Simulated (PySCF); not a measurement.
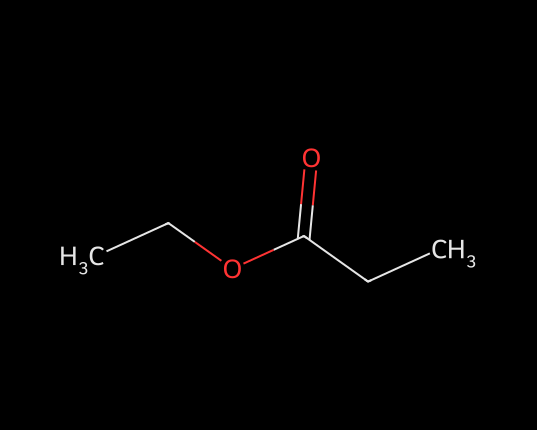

Simulated data, not a measurement (program: PySCF).

A structural formula.

Give its SMILES.

Answer. CCOC(=O)CC

Give the formula, hydrogens included.

Answer. C5H10O2.

An optimisation with PBE0-D3(BJ)/def2-SVP gave a structure of which point group?

Answer. C1. Other conformers may differ.

Time and hardware: the PBE0-D3(BJ)/def2-SVP geometry optimisation behind this (17 atoms in its input) took 46 s of wall time on one thread (processor not recorded).
